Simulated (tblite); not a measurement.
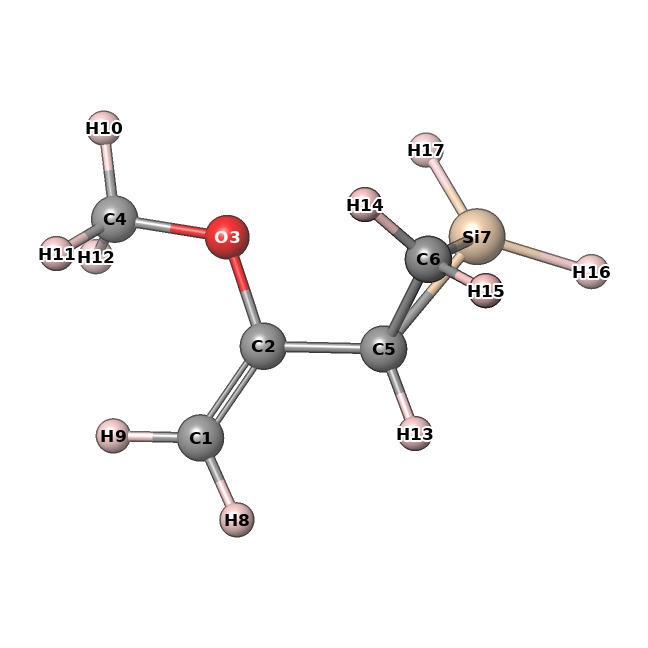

Distant atoms are faded towards the background colour. The computed structure is the end point of a GFN2-xTB optimisation. A GFN2-xTB frequency run at this geometry shows a minimum.

### Which atoms or bonds are stereogenic?

Centres: C5.

### Assign CIP descriptors.

C5: R (priorities Si7 > C6 > C2 > H13).

Timing: the GFN2-xTB harmonic vibrations run behind this (17 atoms in its input) needed 0.57 s of wall time on one thread of Arm Neoverse V1, with a peak memory of 0.17 GiB. The host was shared, so the time is rough.
